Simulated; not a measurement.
# Geometry relaxation, with input and output: GePH$_{5}$F$_{2}$ (part 2 of 2)

Continued. System: GePH$_{5}$F$_{2}$. Method: RKS B3LYP/def2-SVP. It belongs to a series of runs on one base structure; here: end point B relaxed.

Geometry of the input (Å):
```
Ge -0.6841  -0.0069  -0.3635
F  -0.3908  0.9726  2.3323
F  0.5171  -0.7705  0.7287
H  -0.1222  1.3960  -0.6424
H  -0.6864  -0.8733  -1.6406
P  -2.5514  -0.0558  0.9574
H  -3.1805  -1.0647  0.1502
H  -1.9640  -1.0410  1.8111
H  -0.1420  0.1315  2.0195
```

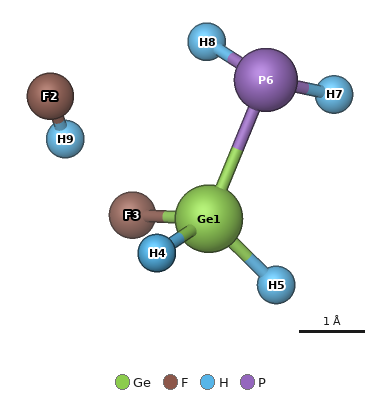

**Figure 1.** The geometry at step 11 of the log (ball-and-stick view, seen at a tilt; atoms are numbered from 1 in the order of the input).

Trajectory as extended XYZ, continued
```
9
Properties=species:S:1:pos:R:3:forces:R:3 step=4 energy=-71310.65111 accepted=F
Ge   -0.7238   -0.0270   -0.3551   -0.1325   0.0590  -0.0350
F    -0.1989    0.8597    2.5556   -0.2307   0.2671   0.1607
F     0.5362   -0.6966    0.7297    0.1154   0.1069   0.0070
H    -0.3291    1.4257   -0.6939    0.1650  -0.1139   0.0437
H    -0.6144   -0.9609   -1.5824   -0.0540   0.0773   0.0283
P    -2.7381   -0.1119    0.8280   -0.0284   0.3830  -0.2121
H    -3.2269   -1.1144   -0.0802    0.0470  -0.2386   0.4814
H    -2.1832   -0.9049    1.8842   -0.1401  -0.2529  -0.3632
H     0.2737    0.2182    2.0668    0.2582  -0.2879  -0.1108
9
Properties=species:S:1:pos:R:3:forces:R:3 step=5 energy=-71310.72115
Ge   -0.7120   -0.0162   -0.3551    0.0135  -0.0312  -0.0325
F    -0.2757    0.9066    2.5006    0.1028  -0.1314  -0.0720
F     0.5533   -0.6891    0.7298   -0.0369   0.0237   0.0024
H    -0.2072    1.4005   -0.6790   -0.0181  -0.0046   0.0143
H    -0.6551   -0.9317   -1.5967    0.0148   0.0032   0.0116
P    -2.7179   -0.0879    0.8464   -0.0611   0.0204   0.0318
H    -3.2850   -1.1248    0.0358    0.0612  -0.0068  -0.0090
H    -2.1501   -1.0034    1.7820   -0.0223   0.0179  -0.0093
H     0.2454    0.2340    2.0890   -0.0540   0.1088   0.0627
9
Properties=species:S:1:pos:R:3:forces:R:3 step=6 energy=-71310.72048 accepted=F
Ge   -0.7373   -0.0243   -0.3653    0.0517   0.1522   0.0621
F    -0.2305    0.8782    2.5331    0.0374  -0.0517  -0.0264
F     0.5204   -0.6938    0.7265    0.0357  -0.0444  -0.0021
H    -0.2492    1.4024   -0.6648    0.0378   0.0135  -0.0285
H    -0.6375   -0.9279   -1.6127   -0.0587  -0.0032   0.0328
P    -2.7581   -0.0712    0.8162    0.0702  -0.1796  -0.1388
H    -3.2050   -1.1774    0.0197   -0.1033   0.0088   0.1008
H    -2.1761   -0.9123    1.8139   -0.0371   0.0462  -0.0341
H     0.2689    0.2142    2.0860   -0.0338   0.0581   0.0343
9
Properties=species:S:1:pos:R:3:forces:R:3 step=7 energy=-71310.72563
Ge   -0.7201   -0.0147   -0.3576    0.0016  -0.0043   0.0012
F    -0.2517    0.8893    2.5146    0.0098  -0.0034   0.0004
F     0.5414   -0.6894    0.7287    0.0021  -0.0010  -0.0068
H    -0.2218    1.4056   -0.6734   -0.0001  -0.0011   0.0061
H    -0.6485   -0.9297   -1.5982   -0.0055   0.0082   0.0040
P    -2.7388   -0.0834    0.8257   -0.0218  -0.0333  -0.0119
H    -3.2582   -1.1566    0.0303    0.0187   0.0031   0.0131
H    -2.1702   -0.9608    1.7971   -0.0145   0.0326  -0.0131
H     0.2635    0.2275    2.0854    0.0097  -0.0007   0.0068
9
Properties=species:S:1:pos:R:3:forces:R:3 step=8 energy=-71310.72820
Ge   -0.7241   -0.0120   -0.3606   -0.0048   0.0025  -0.0066
F    -0.2388    0.8747    2.5276    0.0005   0.0091   0.0008
F     0.5330   -0.6937    0.7258    0.0094  -0.0041  -0.0070
H    -0.2257    1.4094   -0.6695    0.0077   0.0043   0.0149
H    -0.6456   -0.9202   -1.6048   -0.0115   0.0011  -0.0052
P    -2.7545   -0.0821    0.8020   -0.0064  -0.0657  -0.0011
H    -3.2416   -1.1927    0.0379    0.0194   0.0125   0.0178
H    -2.1772   -0.9129    1.8097   -0.0263   0.0507  -0.0219
H     0.2701    0.2174    2.0846    0.0122  -0.0104   0.0082
9
Properties=species:S:1:pos:R:3:forces:R:3 step=9 energy=-71310.73233
Ge   -0.7288   -0.0069   -0.3644   -0.0033   0.0034   0.0047
F    -0.2198    0.8605    2.5378    0.0204  -0.0245  -0.0200
F     0.5230   -0.7026    0.7191    0.0078  -0.0100  -0.0044
H    -0.2249    1.4157   -0.6574    0.0058   0.0070   0.0204
H    -0.6471   -0.9033   -1.6161   -0.0133  -0.0008  -0.0153
P    -2.7760   -0.0835    0.7678    0.0105  -0.1769   0.0228
H    -3.2129   -1.2479    0.0486    0.0374   0.0722   0.0604
H    -2.1951   -0.8442    1.8333   -0.0546   0.1064  -0.0954
H     0.2774    0.2003    2.0841   -0.0108   0.0232   0.0268
9
Properties=species:S:1:pos:R:3:forces:R:3 step=10 energy=-71310.73727
Ge   -0.7354   -0.0015   -0.3669   -0.0300   0.0210  -0.0261
F    -0.1988    0.8361    2.5507    0.0337  -0.0356  -0.0227
F     0.5097   -0.7183    0.7110   -0.0101  -0.0098  -0.0036
H    -0.2266    1.4246   -0.6338    0.0122  -0.0008   0.0257
H    -0.6524   -0.8808   -1.6307   -0.0023   0.0071  -0.0150
P    -2.8092   -0.0860    0.7165    0.1048  -0.4250   0.0965
H    -3.1718   -1.3264    0.0691    0.0778   0.2238   0.1515
H    -2.2075   -0.7372    1.8538   -0.1639   0.1882  -0.2411
H     0.2877    0.1773    2.0830   -0.0221   0.0311   0.0348
9
Properties=species:S:1:pos:R:3:forces:R:3 step=11 energy=-71310.74133
Ge   -0.7385    0.0137   -0.3867   -0.0290  -0.0647   0.0885
F    -0.1785    0.8013    2.5665    0.0387  -0.0262  -0.0070
F     0.4839   -0.7367    0.6952    0.0286   0.0077  -0.0282
H    -0.2193    1.4420   -0.6221   -0.0026  -0.0097   0.0347
H    -0.6477   -0.8482   -1.6624   -0.0159   0.0323  -0.0147
P    -2.8282   -0.0976    0.6634    0.0658  -0.6495   0.1993
H    -3.1041   -1.4187    0.1169    0.0999   0.4297   0.2111
H    -2.2609   -0.6093    1.9005   -0.1553   0.2587  -0.5059
H     0.2889    0.1415    2.0814   -0.0302   0.0215   0.0223
9
Properties=species:S:1:pos:R:3:forces:R:3 step=12 energy=-71310.74511
Ge   -0.7544    0.0132   -0.3710   -0.1216   0.0242  -0.2318
F    -0.1397    0.7595    2.5900    0.0021  -0.0072   0.0269
F     0.4798   -0.7565    0.6843   -0.0877   0.0037   0.0176
H    -0.2430    1.4504   -0.5692    0.0103  -0.0179   0.0607
H    -0.6607   -0.8121   -1.6712    0.0465   0.0214  -0.0009
P    -2.8960   -0.1187    0.5697    0.5050  -0.8573   0.4545
H    -3.0415   -1.5268    0.1814    0.0900   0.6506   0.2350
H    -2.2552   -0.4212    1.8524   -0.4493   0.1947  -0.5568
H     0.3063    0.1000    2.0864    0.0047  -0.0122  -0.0053
9
Properties=species:S:1:pos:R:3:forces:R:3 step=13 energy=-71310.78506
Ge   -0.7669   -0.0011   -0.4014   -0.0226   0.0339  -0.0187
F    -0.1094    0.7456    2.5891   -0.0020  -0.0262   0.0167
F     0.4312   -0.8078    0.6679    0.0002   0.0011   0.0027
H    -0.2631    1.4488   -0.4895   -0.0105  -0.0108  -0.0075
H    -0.6183   -0.7545   -1.7393   -0.0119   0.0169   0.0224
P    -2.8885   -0.1925    0.5401    0.0681   0.2652  -0.0854
H    -2.9788   -1.5914    0.2554    0.1261  -0.0185   0.3180
H    -2.3085   -0.2285    1.8554   -0.1381  -0.2411  -0.2288
H     0.2979    0.0693    2.0750   -0.0092  -0.0206  -0.0194
9
Properties=species:S:1:pos:R:3:forces:R:3 step=14 energy=-71310.81924
Ge   -0.7542    0.0164   -0.4309    0.0268  -0.0771   0.0152
F    -0.1857    0.6342    2.6307    0.1444  -0.1053  -0.1065
F     0.4487   -0.7926    0.6320    0.0236   0.0502   0.0043
H    -0.2657    1.4692   -0.5220    0.0071   0.0205   0.0035
H    -0.6217   -0.7374   -1.7640    0.0359  -0.0092  -0.0568
P    -2.8666   -0.1868    0.4910   -0.1680   0.0084   0.1188
H    -2.8873   -1.6157    0.4316    0.0839   0.0336  -0.0017
H    -2.3346   -0.1196    1.8167   -0.0304   0.0176  -0.0943
H     0.2629    0.0202    2.0676   -0.1232   0.0612   0.1173
9
Properties=species:S:1:pos:R:3:forces:R:3 step=15 energy=-71310.83048
Ge   -0.7654    0.0196   -0.4476    0.0287  -0.0101  -0.0167
F    -0.1771    0.5707    2.6485   -0.0061   0.0432   0.0489
F     0.4425   -0.7876    0.6106   -0.0007  -0.0030   0.0081
H    -0.2904    1.4812   -0.5105   -0.0135  -0.0123  -0.0208
H    -0.5986   -0.7220   -1.7886   -0.0069   0.0284   0.0092
P    -2.8869   -0.2155    0.4642   -0.0432   0.0143  -0.0336
H    -2.7819   -1.6407    0.5344    0.0220   0.0463   0.0545
H    -2.3788    0.0275    1.7765    0.0020  -0.0631  -0.0306
H     0.2321   -0.0454    2.0653    0.0177  -0.0437  -0.0192
9
Properties=species:S:1:pos:R:3:forces:R:3 step=16 energy=-71310.83185
Ge   -0.7678    0.0199   -0.4594   -0.0034  -0.0079   0.0091
F    -0.1553    0.5445    2.6966    0.0176  -0.0380  -0.0618
F     0.4382   -0.7662    0.6165    0.0017  -0.0062  -0.0276
H    -0.3082    1.4837   -0.5419    0.0090   0.0146  -0.0021
H    -0.5963   -0.7283   -1.7937    0.0111  -0.0049  -0.0074
P    -2.8907   -0.2144    0.4490   -0.0344   0.0033  -0.0043
H    -2.7752   -1.6355    0.5496    0.0119   0.0081   0.0098
H    -2.3835    0.0363    1.7588    0.0146  -0.0079   0.0064
H     0.2346   -0.0521    2.0773   -0.0281   0.0389   0.0778
9
Properties=species:S:1:pos:R:3:forces:R:3 step=17 energy=-71310.83248
Ge   -0.7676    0.0212   -0.4588    0.0077  -0.0052   0.0022
F    -0.1686    0.5487    2.6805    0.0063  -0.0096  -0.0100
F     0.4374   -0.7749    0.6108   -0.0044  -0.0015  -0.0099
H    -0.3030    1.4845   -0.5362    0.0012   0.0039  -0.0005
H    -0.5945   -0.7218   -1.7965   -0.0004  -0.0001  -0.0030
P    -2.8909   -0.2157    0.4519   -0.0111  -0.0062   0.0043
H    -2.7629   -1.6349    0.5626    0.0004   0.0008  -0.0035
H    -2.3812    0.0408    1.7598    0.0079   0.0046  -0.0019
H     0.2270   -0.0600    2.0785   -0.0076   0.0132   0.0223
```

Results in brief

| quantity | value |
| --- | --- |
| outcome | converged |
| total energy | −71310.8327 eV |
| mean-field energy | −71310.8327 eV |
| largest force (length of the vector) at the end | 0.027 eV/Å |
| hardware | 2 threads of Arm Neoverse V2, 24 GiB of memory available, shared host |
| wall time | 38 s (CPU time 73 s) |
| peak memory | 0.23 GiB |
